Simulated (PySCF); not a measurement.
**PbF (doublet): density, localisation and related maps**

```tsv
atom	x (Å)	y (Å)	z (Å)
Pb	0.0000	0.0000	-0.1719
F	0.0000	0.0000	1.8821
```

All numbers below come from PBE0/x2c-TZVPPall, spin-free X2C-1e, Gaussian nucleus, at a bond length of 2.054 Å (PySCF 2.14.0).

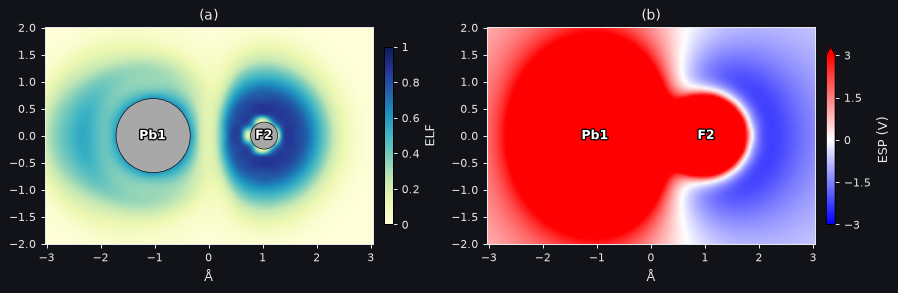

Figure 1. (a) electron localisation function; (b) molecular electrostatic potential on a plane that holds the molecular axis. Grey discs cover the atomic cores in the ELF map.

> Interpret the plot.

The plane passes through Pb and F nuclei.
Pb–F (2.05 Å): the ELF peaks at about 0.85 in the valence shell of F, 0.6 Å from its nucleus, and drops to about 0.15 between the two atoms.
The ELF also peaks beside F2, away from the bonds: non-bonding electrons, paired or unpaired.
In this plane, outside the dense part of the molecule, the potential is most negative (−2.3 V) near F2.

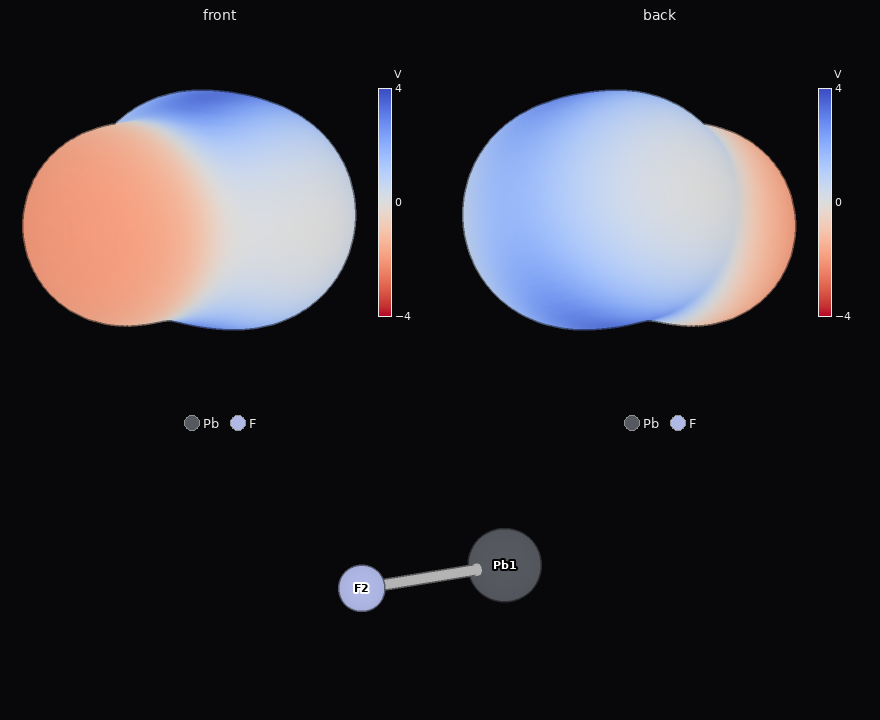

Figure 2. The electrostatic potential painted on the density surface at 0.002 e/bohr³, seen from the front and from behind; the colour scale runs from red (negative) to blue (positive). The bare structure is drawn below in the same view.

> Which sites attract a positive test charge, and which a negative one?

A positive charge is drawn to the negative regions and a negative charge to the positive ones. The most negative region (about −2.0 V) lies over F2, the most positive (about +3.1 V) over Pb1.
